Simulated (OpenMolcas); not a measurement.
# C2H6Cd (SMILES [CH3][Cd][CH3]), step by step

Aim: a series of 9 runs (UHF/def2-SVP, CASSCF(2,2)/def2-SVP, CASPT2(2,2)/def2-SVP, CASPT2[IPEA 0](2,2)/def2-SVP, SC-NEVPT2(2,2)/def2-SVP, PC-NEVPT2(2,2)/def2-SVP, MC-PDFT[tPBE](2,2)/def2-SVP, MC-PDFT[ftPBE](2,2)/def2-SVP, and more) of C2H6Cd. 

The calculation is run with OpenMolcas 26.06.

**1. Starting point**

The species is C2H6Cd (9 atoms), meant as a singlet with charge 0. As SMILES, `[CH3][Cd][CH3]`. The Cd2–C3 distance was set to 3.804 Å, away from the relaxed value. At this shape a bond of the SMILES string is far longer than usual.

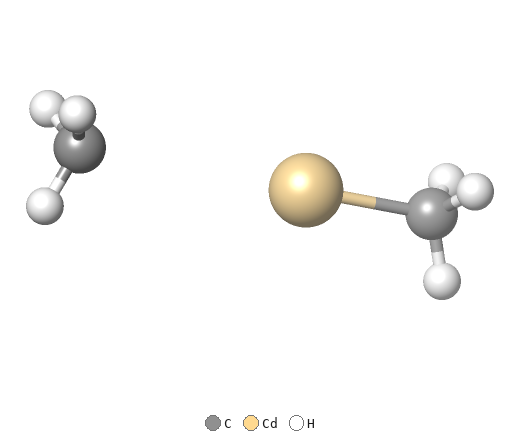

Viewed from a chosen angle; carbon grey, cadmium orange, hydrogen white.

**2. A single-point energy at UHF/def2-SVP (core potential) (run 1)**

The input, step1.inp:

```
>>> EXPORT MOLCAS_PRINT=2

&GATEWAY
 BasLib
 $CurrDir
 Coord
 9
 angstrom
 C       -1.931933       2.517471      -2.098073
 Cd      -0.858633       1.118871      -0.932473
 C        1.073300      -1.398600       1.165600
 H       -2.819533       2.054371      -2.534073
 H       -1.310033       2.898671      -2.910673
 H       -2.252233       3.363171      -1.485973
 H        0.598900      -2.381200       1.121000
 H        2.098300      -1.496100       0.802100
 H        1.108700      -1.082200       2.210200
 Basis
 def2-SVP
 Group
 NoSym

&SEWARD

&SCF
 UHF
 Scramble
 0.25
 PrOrbitals
 1 1
```

The basis set def2-SVP is read from a file made from the Basis Set Exchange's data (not shown).

On the command line:

```bash
$ export MOLCAS_MEM=1860
$ pymolcas step1.inp > step1.log
```

The log of the run:

```text
--- Start Module: gateway ---
[...]
--- Stop Module: gateway /rc=_RC_ALL_IS_WELL_ ---
--- Start Module: seward ---
[...]
      Basis functions           89
--- Stop Module: seward /rc=_RC_ALL_IS_WELL_ ---
[...]
--- Start Module: scf ---
[...]
       Convergence after  21 Iterations
[...]
::    Total SCF energy                               -245.8958565752
[...]
      Total spin, S                                     0.5905907034
[...]
      Total electronic charge=   38.000000
      Total            charge=   -0.000000
[...]
      Dipole Moment (debye):
      Origin of the operator (angstrom)=   -0.7690    1.0021   -0.8352
                   X=  2.7730E-01               Y= -3.6116E-01               Z=  3.0093E-01           Total=  5.4580E-01
      Quadrupole Moment (debye*angstrom):
[...]
--- Stop Module: scf /rc=_RC_ALL_IS_WELL_ ---
[...]
```

It took 9 s on 1 thread of Arm Neoverse V1, shared host; peak memory 0.49 GiB.

**3. The energy at CASSCF(2,2)/def2-SVP (core potential) (run 2)**

The input, step2.input:

```
* C2H6Cd CASSCF
>>> EXPORT MOLCAS_PRINT=2
&GATEWAY
BASLIB = $CurrDir
COORD
9
angstrom
C       -1.931933       2.517471      -2.098073
Cd      -0.858633       1.118871      -0.932473
C        1.073300      -1.398600       1.165600
H       -2.819533       2.054371      -2.534073
H       -1.310033       2.898671      -2.910673
H       -2.252233       3.363171      -1.485973
H        0.598900      -2.381200       1.121000
H        2.098300      -1.496100       0.802100
H        1.108700      -1.082200       2.210200
BASIS = def2-SVP
GROUP = NoSym
&SEWARD
&RASSCF
FILEORB = $CurrDir/step1.UnaOrb
SPIN = 1
NACTEL = 2 0 0
INACTIVE = 18
RAS2 = 2
ORBLISTING = Few
```

The basis set def2-SVP is read from a file made from the Basis Set Exchange's data (not shown).

On the command line:

```bash
$ export MOLCAS_MEM=1860
$ pymolcas step2.input > step2.log
```

The log of the run:

```text
--- Start Module: gateway ---
[...]
--- Stop Module: gateway /rc=_RC_ALL_IS_WELL_ ---
--- Start Module: seward ---
[...]
      Basis functions           89
--- Stop Module: seward /rc=_RC_ALL_IS_WELL_ ---
[...]
--- Start Module: rasscf ---
[...]
      Number of active orbitals                  2
[...]
      Spin quantum number                      0.0
[...]
      Active orbitals                            2
[...]
      Number of CSFs                             3
[...]
      Number of root(s) required                 1
[...]
      Convergence after 11 iterations
[...]
      printout of CI-coefficients larger than  0.05 for root  1
      energy=    -245.900337
      conf/sym  11     Coeff  Weight
             1  20  -0.88642 0.78575
             3  02   0.46287 0.21425
      Natural orbitals and occupation numbers for root  1
      sym 1:   1.571494   0.428506
      ************************************************************************************************************************
      *                                                    Final results                                                     *
[...]
::    RASSCF root number  1 Total energy:   -245.90033741
[...]
      Total electronic charge=   38.000000
      Total            charge=   -0.000000
[...]
      Dipole Moment (debye):
      Origin of the operator (angstrom)=   -0.7690    1.0021   -0.8352
                   X= -6.5846E-02               Y=  8.6037E-02               Z= -7.1777E-02           Total=  1.2996E-01
      Quadrupole Moment (debye*angstrom):
[...]
--- Stop Module: rasscf /rc=_RC_ALL_IS_WELL_ ---
[...]
```

Run time: 7.5 s. Hardware: 1 thread of Arm Neoverse V1, shared host; peak memory 0.49 GiB.

**4. A single-point energy at CASPT2(2,2)/def2-SVP (core potential) (run 3)**

The input, step3.inp:

```
* C2H6Cd CASPT2
&gateway
baslib=$CurrDir
coord
9
angstrom
C       -1.931933       2.517471      -2.098073
Cd      -0.858633       1.118871      -0.932473
C        1.073300      -1.398600       1.165600
H       -2.819533       2.054371      -2.534073
H       -1.310033       2.898671      -2.910673
H       -2.252233       3.363171      -1.485973
H        0.598900      -2.381200       1.121000
H        2.098300      -1.496100       0.802100
H        1.108700      -1.082200       2.210200
basis=def2-SVP
group=NoSym
&seward
&rasscf
fileorb=$CurrDir/step2.RasOrb
spin=1
nactel=2 0 0
inactive=18
ras2=2
orblisting=Few
&caspt2
ipea=0.25
imaginary=0.1
frozen=2
```

The basis set def2-SVP is read from a file made from the Basis Set Exchange's data (not shown).

On the command line:

```bash
$ export MOLCAS_MEM=1860
$ pymolcas step3.inp > step3.log
```

The log of the run:

```text
--- Start Module: gateway ---
[...]
--- Stop Module: gateway /rc=_RC_ALL_IS_WELL_ ---
[...]
      Basis functions           89
[...]
--- Start Module: rasscf ---
[...]
      Number of active orbitals                  2
[...]
      Spin quantum number                      0.0
[...]
      Active orbitals                            2
[...]
      Number of CSFs                             3
[...]
      Number of root(s) required                 1
[...]
      Convergence after  4 iterations
[...]
      printout of CI-coefficients larger than  0.05 for root  1
      energy=    -245.900337
      conf/sym  11     Coeff  Weight
             1  20  -0.88642 0.78575
             3  02   0.46288 0.21425
      Natural orbitals and occupation numbers for root  1
      sym 1:   1.571492   0.428508
      ************************************************************************************************************************
      *                                                    Final results                                                     *
[...]
::    RASSCF root number  1 Total energy:   -245.90033741
[...]
      Total electronic charge=   38.000000
      Total            charge=   -0.000000
[...]
      Dipole Moment (debye):
      Origin of the operator (angstrom)=   -0.7690    1.0021   -0.8352
                   X= -6.5812E-02               Y=  8.5994E-02               Z= -7.1741E-02           Total=  1.2990E-01
      Quadrupole Moment (debye*angstrom):
[...]
--- Stop Module: rasscf /rc=_RC_ALL_IS_WELL_ ---
[...]
--- Start Module: caspt2 ---
[...]
      E2 (Variational):          -0.6473433719
      Total energy:            -246.5476807801
[...]
      Reference weight:           0.85291
[...]
::    CASPT2 Root  1     Total energy:   -246.54768078
[...]
--- Stop Module: caspt2 /rc=_RC_ALL_IS_WELL_ ---
[...]
```

Wall time 7.2 s (1 thread of Arm Neoverse V1, shared host); peak memory 0.49 GiB.

Runs 4 to 8 aren't shown in full; the table further down has their settings and results.

**5. The energy at MRCI(2,2)/def2-SVP (core potential) (run 9)**

The input, step9.input:

```
&gateway
 baslib
 $CurrDir
 coord
 9
 angstrom
 C       -1.931933       2.517471      -2.098073
 Cd      -0.858633       1.118871      -0.932473
 C        1.073300      -1.398600       1.165600
 H       -2.819533       2.054371      -2.534073
 H       -1.310033       2.898671      -2.910673
 H       -2.252233       3.363171      -1.485973
 H        0.598900      -2.381200       1.121000
 H        2.098300      -1.496100       0.802100
 H        1.108700      -1.082200       2.210200
 basis
 def2-SVP
 group
 NoSym

&seward

&rasscf
 fileorb
 $CurrDir/step2.RasOrb
 spin
 1
 nactel
 2 0 0
 inactive
 18
 ras2
 2
 orblisting
 Few

&motra
 lumorb
 frozen
 2

&guga
 electrons
 34
 spin
 1
 inactive
 16
 active
 2
 ciall
 1

&mrci
 sdci
```

The basis set def2-SVP is read from a file made from the Basis Set Exchange's data (not shown).

On the command line:

```bash
$ export MOLCAS_MEM=1860
$ pymolcas step9.input > step9.log
```

The log of the run:

```text
--- Start Module: gateway ---
[...]
--- Stop Module: gateway /rc=_RC_ALL_IS_WELL_ ---
[...]
      Basis functions           89
[...]
      Number of active orbitals                  2
[...]
      Spin quantum number                      0.0
[...]
      Active orbitals                            2
[...]
      Number of CSFs                             3
[...]
      Number of root(s) required                 1
[...]
      Convergence after  4 iterations
[...]
      printout of CI-coefficients larger than  0.05 for root  1
      energy=    -245.900337
      conf/sym  11     Coeff  Weight
             1  20  -0.88642 0.78575
             3  02   0.46288 0.21425
      Natural orbitals and occupation numbers for root  1
      sym 1:   1.571492   0.428508
      ************************************************************************************************************************
      *                                                    Final results                                                     *
[...]
::    RASSCF root number  1 Total energy:   -245.90033741
[...]
      Dipole Moment (debye):
      Origin of the operator (angstrom)=   -0.7690    1.0021   -0.8352
                   X= -6.5812E-02               Y=  8.5994E-02               Z= -7.1741E-02           Total=  1.2990E-01
      Quadrupole Moment (debye*angstrom):
[...]
--- Start Module: guga ---
[...]
--- Stop Module: guga /rc=_RC_ALL_IS_WELL_ ---
[...]
       (But an ACPF correction will be computed)
       USE THE DEFAULT ACPF G-VALUE GFAC=   5.8823529411764705E-002
[...]
                      CI ENERGY:  -246.48109521
[...]
                ACPF CORRECTION:    -0.07527799
[...]
      Total electronic charge=   38.000000
      Total            charge=    0.000000
[...]
     ACPF CORRECTION:     -0.07527799
[...]
  CI State   1     Total energy:   -246.48109521     QDav:     -0.08063612     QACPF:     -0.07527799
[...]
```

Wall time 2 min (1 thread of Arm Neoverse V1, shared host); peak memory 0.49 GiB.

**6. The series**

```csv
run,level,scramble,active rule,energy (Eh),dipole moment (D) of the reference,wall time
1,UHF/def2-SVP (core potential),0.25,–,-245.895857,0.55,9 s
2,"CASSCF(2,2)/def2-SVP (core potential)",–,uhf natural orbitals,-245.900337,0.13,7.5 s
3,"CASPT2(2,2)/def2-SVP (core potential)",–,uhf natural orbitals,-246.547681,0.13,7.2 s
4,"CASPT2[IPEA 0](2,2)/def2-SVP (core potential)",–,uhf natural orbitals,-246.551148,0.13,7.2 s
5,"SC-NEVPT2(2,2)/def2-SVP (core potential)",–,uhf natural orbitals,-246.545774,0.13,6.6 s
6,"PC-NEVPT2(2,2)/def2-SVP (core potential)",–,uhf natural orbitals,-246.545855,0.13,6.6 s
7,"MC-PDFT[tPBE](2,2)/def2-SVP (core potential)",–,uhf natural orbitals,-247.211668,0.13,6.9 s
8,"MC-PDFT[ftPBE](2,2)/def2-SVP (core potential)",–,uhf natural orbitals,-247.296488,0.13,6.9 s
9,"MRCI(2,2)/def2-SVP (core potential)",–,uhf natural orbitals,-246.481095,0.13,2 min
```

**7. Results**

| quantity | value |
| --- | --- |
| run 9, MRCI(2,2)/def2-SVP: total energy | -246.48110 Eh |
| run 9, MRCI(2,2)/def2-SVP: dipole moment (CASSCF density) | 0.13 D |

Below the UHF energy at the same shape and in the same basis (def2-SVP): CASSCF(2,2) -4.5 mEh; CASPT2(2,2) -651.8 mEh; CASPT2[IPEA 0](2,2) -655.3 mEh; SC-NEVPT2(2,2) -649.9 mEh; PC-NEVPT2(2,2) -650.0 mEh; MRCI(2,2) -585.2 mEh. Active-space methods hold only the correlation inside their space unless a perturbation or CI step follows. Spin contamination of the reference: run 1 ⟨S²⟩ = 0.94. Where it is this large, the reference is a mixture of spin states, and values that rest on it are in doubt. All runs together took 3 min, the longest 2 min.
